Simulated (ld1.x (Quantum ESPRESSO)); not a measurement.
**Gallium: generating and testing a PAW potential**

Aim: build the potential from the settings below, then test how well it stands in for the atom: other configurations, scattering, ghost states and the plane-wave cutoff that it needs.

Program: ld1.x (Quantum ESPRESSO) 7.5. Reference atom: PBE, scalar-relativistic, spherical and spin-unpolarised. All values are calculated.

**1. The design**

Typed settings, in words:

| Quantity | Value |
| --- | --- |
| element | gallium (Ga, Z = 31) |
| type | PAW |
| frozen core | [Ne] |
| valence charge | 21 |
| reference configuration | 3s2 3p6 3d10 4s2 4p1 |
| partial waves | 3s (bound): rcut 1.10, rcutus 1.30 bohr; 4s (bound): rcut 1.10, rcutus 1.30 bohr; 3p (bound): rcut 0.95, rcutus 1.00 bohr; 4p (bound): rcut 0.95, rcutus 1.00 bohr; 3d (bound): rcut 1.40, rcutus 1.50 bohr; 3d channel at 0.9 Ry: rcut 1.40, rcutus 1.50 bohr |
| local potential | all-electron potential smoothed inside 1.10 bohr (lloc = -1) |
| core correction | not asked for |
| augmentation charge | BESSEL, radius 1.00 bohr |

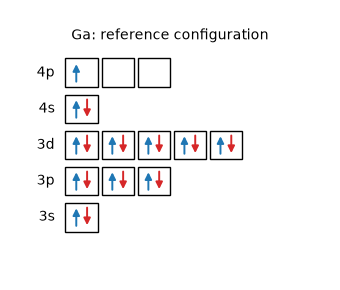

The outer shells as boxes. The arrows follow Hund's rule for the drawing; the calculation itself is spin-unpolarised.

**2. Generation**

Ga.in reads:

```
 &input
   title='Ga', zed=31., rel=1, dft='PBE', iswitch=3,
   config='[Ar] 3d10 4s2 4p1',
   nld=3, rlderiv=1.65, eminld=-13.0, emaxld=5.0, deld=0.04
 /
 &inputp
   pseudotype=3, lpaw=.true., tm=.true., lloc=-1, rcloc=1.10,
   nlcc=.false.,
   which_augfun='BESSEL', rmatch_augfun=1.00,
   file_pseudopw='Ga.UPF', file_wfcaegen='ae.wfc', file_wfcncgen='nc.wfc', file_beta='beta', file_chi='chi', file_wfcusgen='us.wfc'
 /
6
3S  1  0   2.00   0.00  1.10  1.30  0.0
4S  2  0   2.00   0.00  1.10  1.30  0.0
3P  2  1   6.00   0.00  0.95  1.00  0.0
4P  3  1   1.00   0.00  0.95  1.00  0.0
3D  3  2  10.00   0.00  1.40  1.50  0.0
3D  3  2   0.00   0.90  1.40  1.50  0.0
 &test
   configts(1)='3s2 3p6 3d10 4s2 4p1'
 /
```

On the command line:

```console
$ ld1.x < Ga.in > Ga.out
```

The output, Ga.out (without the banner and most projector matrices):

```text
     Program LD1 v.7.5
     --------------------------- All-electron run ----------------------------

     Ga
     scalar relativistic calculation

     atomic number is 31.00
     dft =PBE   lsd =0 sic =0 latt =0  beta=0.20 tr2=1.0E-14
     Exchange-correlation= PBE
                           (   1   4   3   4   0   0   0)
     mesh =1205 r(mesh) = 101.09016 a.u. xmin = -7.00 dx = 0.01250
     1 Ry =  13.60569312 eV, c = 137.03599908

     n l     nl                  e(Ry)          e(Ha)          e(eV)
     1 0     1S 1( 2.00)      -751.8885      -375.9443    -10229.9645
     2 0     2S 1( 2.00)       -92.7792       -46.3896     -1262.3250
     2 1     2P 1( 6.00)       -80.7630       -40.3815     -1098.8366
     3 0     3S 1( 2.00)       -10.8870        -5.4435      -148.1258
     3 1     3P 1( 6.00)        -7.2660        -3.6330       -98.8592
     3 2     3D 1(10.00)        -1.4078        -0.7039       -19.1544
     4 0     4S 1( 2.00)        -0.6577        -0.3288        -8.9483
     4 1     4P 1( 1.00)        -0.1896        -0.0948        -2.5791

     final scf error:  1.8E-15 reached in  28 iterations

     Etot =   -3887.879138 Ry,   -1943.939569 Ha,  -52897.290452 eV

     Ekin =    3953.977613 Ry,    1976.988806 Ha,   53796.606017 eV
     Encl =   -9369.232565 Ry,   -4684.616282 Ha, -127474.903073 eV
     Eh   =    1678.315257 Ry,     839.157629 Ha,   22834.642352 eV
     Exc  =    -150.939443 Ry,     -75.469722 Ha,   -2053.635748 eV

     normalization and overlap integrals

     s(1S/1S) =  1.000000  <r> =   0.0486  <r2> =    0.0032  r(max) =   0.0319
     s(2S/2S) =  1.000000  <r> =   0.2178  <r2> =    0.0560  r(max) =   0.1833
     s(2P/2P) =  1.000000  <r> =   0.1907  <r2> =    0.0446  r(max) =   0.1464
     s(3S/3S) =  1.000000  <r> =   0.6518  <r2> =    0.4906  r(max) =   0.5647
     s(3P/3P) =  1.000000  <r> =   0.6791  <r2> =    0.5442  r(max) =   0.5647
     s(3D/3D) =  1.000000  <r> =   0.8106  <r2> =    0.8629  r(max) =   0.5305
     s(4S/4S) =  1.000000  <r> =   2.3423  <r2> =    6.3902  r(max) =   1.8984
     s(4P/4P) =  1.000000  <r> =   3.4262  <r2> =   14.2371  r(max) =   2.5307

     ------------------------ End of All-electron run ------------------------

     --------------------- Generating PAW atomic setup --------------------

      Generating local potential from pseudized AE potential:
      Matching radius rcloc =   1.1000

      Local pseudo, rcloc= 1.095 Estimated cut-off energy=    20.64 Ry

      Computing core charge for PAW:

       r > 0.29 : true rho core
       r < 0.29 : rho core = a sin(br)/r    a=  96.81  b=   8.80

      Integrated core pseudo-charge :   4.53
      Wfc-us  3S rcutus= 1.305  Estimated cut-off energy=    33.23 Ry
      Wfc-us  4S rcutus= 1.305  Estimated cut-off energy=    68.68 Ry
      Wfc-us  3P rcutus= 0.991  Estimated cut-off energy=    84.19 Ry
      Wfc-us  4P rcutus= 0.991  Estimated cut-off energy=   149.07 Ry
      Wfc-us  3D rcutus= 1.516  Estimated cut-off energy=    51.64 Ry
      Wfc-us  3D rcutus= 1.516  Estimated cut-off energy=    93.41 Ry

     Required augmentation: BESSEL   radius:    1.000000
     Suggested rho cutoff for augmentation:  98.59 Ry

     Estimated PAW energy = -618.136849 Ryd

     The PAW screened D coefficients
    -0.85211     4.85471     0.00000     0.00000     0.00000     0.00000
     4.85471     2.98617     0.00000     0.00000     0.00000     0.00000
     0.00000     0.00000    -4.31348    -0.57638     0.00000     0.00000
     0.00000     0.00000    -0.57638    -0.19349     0.00000     0.00000
     0.00000     0.00000     0.00000     0.00000    -2.06655    -1.30216
     0.00000     0.00000     0.00000     0.00000    -1.30216    -7.01480

     The PAW descreened D coefficients (US)
     4.46925    -0.05359     0.00000     0.00000     0.00000     0.00000
    -0.05359    -1.54194     0.00000     0.00000     0.00000     0.00000
     0.00000     0.00000    -1.60167    -0.71547     0.00000     0.00000
     0.00000     0.00000    -0.71547    -0.33810     0.00000     0.00000
     0.00000     0.00000     0.00000     0.00000    12.30461    -1.44764
     0.00000     0.00000     0.00000     0.00000    -1.44764   -19.39825

     ------------------- End of pseudopotential generation -------------------

     [... the all-electron block is printed once more ...]


     Computing logarithmic derivative in   1.64425
     Computing logarithmic derivative in   1.64425
     Computing the partial wave expansion
     R is outside the sphere for l=    0 j= 0.00
     R is outside the sphere for l=    0 j= 0.00
     R is outside the sphere for l=    1 j= 0.00
     R is outside the sphere for l=    1 j= 0.00
     R is outside the sphere for l=    2 j= 0.00
     R is outside the sphere for l=    2 j= 0.00

     ---------------------- Testing the pseudopotential ----------------------

     Ga
     scalar relativistic calculation

     atomic number is 31.00   valence charge is 21.00
     dft = SLA  PW   PBX  PBC   lsd =0 sic =0 latt =0  beta=0.20 tr2=1.0E-14
     mesh =1205 r(mesh) = 101.09016 xmin = -7.00 dx = 0.01250

     n l     nl             e AE (Ry)        e PS (Ry)    De AE-PS (Ry)
     1 0     3S   1( 2.00)      -10.88704      -10.88696       -0.00009
     2 1     3P   1( 6.00)       -7.26602       -7.26594       -0.00008
     3 2     3D   1(10.00)       -1.40782       -1.40776       -0.00007
     2 0     4S   1( 2.00)       -0.65769       -0.65768       -0.00001
     3 1     4P   1( 1.00)       -0.18956       -0.18955       -0.00001

     eps = 1.2E-16  iter =  8

     Etot =   -3887.879138 Ry,   -1943.939569 Ha,  -52897.290452 eV
     Etotps =  -618.136856 Ry,    -309.068428 Ha,   -8410.180374 eV

     Ekin =     572.004499 Ry,     286.002249 Ha,    7782.517674 eV
     Encl =   -1490.769678 Ry,    -745.384839 Ha,  -20282.954757 eV
     Ehrt =     451.568005 Ry,     225.784003 Ha,    6143.895707 eV
     Ecxc =    -150.939682 Ry,     -75.469841 Ha,   -2053.638998 eV

     ---------------------- End of pseudopotential test ----------------------
```

Run time: 2 s. Hardware: 1 thread of Neoverse-N1, shared host. (Generation and the later configuration tests together.)

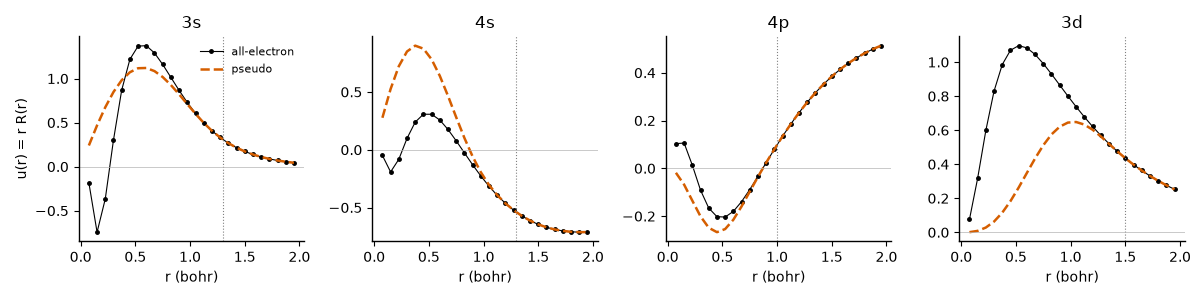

All-electron and pseudo partial waves (3s, 4s, 4p, 3d), with the matching radii dotted. The curves join 26 sampled radii, too few to resolve the innermost nodes.

**3. Configuration tests**

Ga.test.in reads:

```
 &input
   title='Ga', zed=31., rel=1, dft='PBE', iswitch=2,
   config='[Ar] 3d10 4s2 4p1'
 /
 &test
   file_pseudo='Ga.UPF', nconf=8,
   configts(1)='3s2 3p6 3d10 4s2 4p1',
   configts(2)='3s2 3p6 3d10 4s2 4p0',
   configts(3)='3s2 3p6 3d10 4s1 4p0',
   configts(4)='3s2 3p6 3d10 4s0 4p0',
   configts(5)='3s2 3p6 3d9 4s2 4p2',
   configts(6)='3s2 3p6 3d10 4s2 4p1.3',
   configts(7)='3s2 3p6 3d10 4s0 4p3',
   configts(8)='3s1 3p6 3d10 4s2 4p1'
 /
```

On the command line:

```console
$ ld1.x < Ga.test.in > Ga.test.out
```

Ga.test.out, the pseudopotential blocks:

```text
     ---------------------- Testing the pseudopotential ----------------------

     Ga
     scalar relativistic calculation

     atomic number is 31.00   valence charge is 21.00
     dft =SLA  PW   PBX  PBC   lsd =0 sic =0 latt =0  beta=0.20 tr2=1.0E-14
     mesh =1205 r(mesh) = 101.09016 xmin = -7.00 dx = 0.01250

     n l     nl             e AE (Ry)        e PS (Ry)    De AE-PS (Ry)
     1 0     3S   1( 2.00)      -10.88704      -10.88696       -0.00009
     2 1     3P   1( 6.00)       -7.26602       -7.26594       -0.00008
     3 2     3D   1(10.00)       -1.40782       -1.40776       -0.00007
     2 0     4S   1( 2.00)       -0.65769       -0.65768       -0.00001
     3 1     4P   1( 1.00)       -0.18956       -0.18955       -0.00001

     eps = 1.3E-16  iter =  8

     Etot =   -3887.879138 Ry,   -1943.939569 Ha,  -52897.290452 eV
     Etotps =  -618.136856 Ry,    -309.068428 Ha,   -8410.180374 eV

     Ekin =     572.004499 Ry,     286.002249 Ha,    7782.517674 eV
     Encl =   -1490.769678 Ry,    -745.384839 Ha,  -20282.954757 eV
     Ehrt =     451.568005 Ry,     225.784003 Ha,    6143.895707 eV
     Ecxc =    -150.939682 Ry,     -75.469841 Ha,   -2053.638998 eV

     ---------------------- End of pseudopotential test ----------------------

     ---------------------- Testing the pseudopotential ----------------------

     Ga
     [...]
     n l     nl             e AE (Ry)        e PS (Ry)    De AE-PS (Ry)
     1 0     3S   1( 2.00)      -11.49565      -11.49561       -0.00004
     2 1     3P   1( 6.00)       -7.87490       -7.87481       -0.00009
     3 2     3D   1(10.00)       -2.01549       -2.01544       -0.00004
     2 0     4S   1( 2.00)       -1.20034       -1.20037        0.00003
     3 1     4P   1( 0.00)       -0.66647       -0.66643       -0.00005

     eps = 8.7E-15  iter = 10

     Etot =   -3887.461073 Ry,   -1943.730537 Ha,  -52891.602393 eV
     Etotps =  -617.718772 Ry,    -308.859386 Ha,   -8404.492045 eV
     dEtot_ae =       0.418065 Ry
     dEtot_ps =       0.418084 Ry,   Delta E=      -0.000020 Ry

     [...]
     ---------------------- End of pseudopotential test ----------------------

     ---------------------- Testing the pseudopotential ----------------------

     Ga
     [...]
     n l     nl             e AE (Ry)        e PS (Ry)    De AE-PS (Ry)
     1 0     3S   1( 2.00)      -12.38148      -12.38052       -0.00096
     2 1     3P   1( 6.00)       -8.76072       -8.75988       -0.00084
     3 2     3D   1(10.00)       -2.89274       -2.89176       -0.00098
     2 0     4S   1( 1.00)       -1.91606       -1.91606       -0.00000
     3 1     4P   1( 0.00)       -1.30377       -1.30381        0.00004

     eps = 4.2E-15  iter = 13

     Etot =   -3885.908206 Ry,   -1942.954103 Ha,  -52870.474558 eV
     Etotps =  -616.165714 Ry,    -308.082857 Ha,   -8383.361614 eV
     dEtot_ae =       1.970932 Ry
     dEtot_ps =       1.971143 Ry,   Delta E=      -0.000211 Ry

     [...]
     ---------------------- End of pseudopotential test ----------------------

     ---------------------- Testing the pseudopotential ----------------------

     Ga
     [...]
     n l     nl             e AE (Ry)        e PS (Ry)    De AE-PS (Ry)
     1 0     3S   1( 2.00)      -13.35950      -13.35670       -0.00280
     2 1     3P   1( 6.00)       -9.73803       -9.73564       -0.00239
     3 2     3D   1(10.00)       -3.85756       -3.85472       -0.00284
     2 0     4S   1( 0.00)       -2.68834       -2.68806       -0.00028
     3 1     4P   1( 0.00)       -1.99942       -1.99965        0.00022

     eps = 7.1E-16  iter = 11

     Etot =   -3883.609747 Ry,   -1941.804873 Ha,  -52839.202424 eV
     Etotps =  -613.867127 Ry,    -306.933564 Ha,   -8352.087753 eV
     dEtot_ae =       4.269391 Ry
     dEtot_ps =       4.269729 Ry,   Delta E=      -0.000338 Ry

     [...]
     ---------------------- End of pseudopotential test ----------------------
```

4 tests gave no usable energy difference (3s2 3p6 3d9 4s2 4p2; 3s2 3p6 3d10 4s2 4p1.3; 3s2 3p6 3d10 4s0 4p3; 3s1 3p6 3d10 4s2 4p1); the test run stopped with "negative rho".

Excitation and ionisation energies from 3s2 3p6 3d10 4s2 4p1, with the error of the potential.

```tsv
valence configuration	charge	ΔE all-electron (eV)	error AE − PS (meV)
3s2 3p6 3d10 4s2 4p0	+1	5.688	-0.3
3s2 3p6 3d10 4s1 4p0	+2	26.816	-2.9
3s2 3p6 3d10 4s0 4p0	+3	58.088	-4.6
```

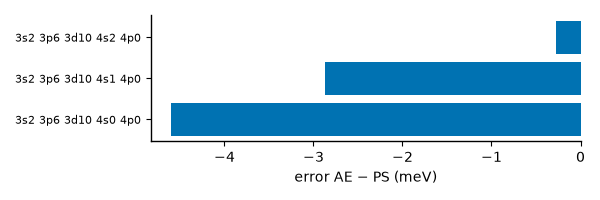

Error of the potential in each test configuration.

**4. Logarithmic derivatives**

Taken from the files of the generation run. The phase is arctan(r·u′/u) with u = r·R, unwrapped, with energies in Ry. A pole is an energy at which the radial function vanishes at the test radius. The pseudo phase is shifted by a multiple of π to meet the all-electron one at the reference energy. Levels narrower than the energy grid can be missing from the poles. Left out: s, where the overlap operator is not positive , so their phases aren't trusted. The last column is the largest difference on the grid between −1 and +1 Ry.

| channel | radius (bohr) | reference (Ry) | poles AE | poles PS | window around the reference with phases within 0.05 rad (Ry) | largest difference near zero (rad) |
| --- | --- | --- | --- | --- | --- | --- |
| p | 1.64 | -0.19 | -7.12 | -7.12 | the whole range | 0.000 |
| d | 1.64 | -1.41 | -0.97 | -0.97 | below 3.4 | 0.000 |

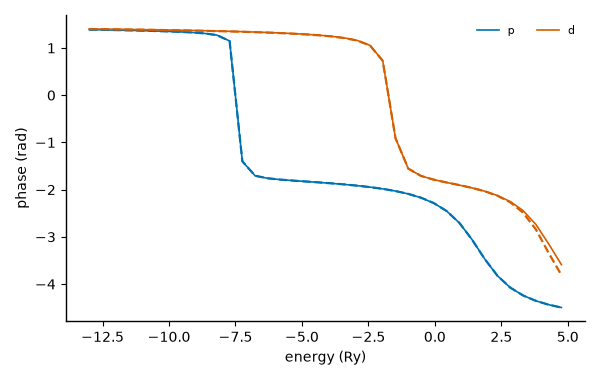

All-electron (solid) and pseudo (dashed) phases against energy.

**5. Cutoff and ghost test in a Bessel basis**

This step uses the generator's waves and projectors in a separate script. Basis: spherical Bessel functions vanishing at 20 bohr, q² up to the cutoff; potential fixed at the reference.

No cutoffs are read. The overlap operator is not positive in s (lowest eigenvalue -0.046), so the test is not defined there. The ghost test is not conclusive.

**6. Summary of results**

| quantity | value |
| --- | --- |
| cutoffs | not determined |
| bound ghosts | not determined |
| largest test error (AE − PS) | -4.6 meV, for 3s2 3p6 3d10 4s0 4p0 (4 tests unsolved) |
| largest phase difference near zero energy, channels read | 0.000 rad |
| lowest eigenvalue of the overlap (Bessel basis) | -0.046 (s) |

**Reading.** The overlap operator is not positive definite in s, so a plane-wave run would break down once the basis is large enough. The worst unpolarised test, 3s2 3p6 3d10 4s0 4p0, is off by 4.6 meV on 58.1 eV; by total energies transferability rates as very good where solved. The test run broke off, so later configurations gave nothing; the verdict rests on few tests. No cutoffs are read. Ghosts could not be judged. Near zero energy the phases of the channels with partial waves that could be evaluated agree within 0.001 rad. All of this concerns the isolated atom, not yet a solid.
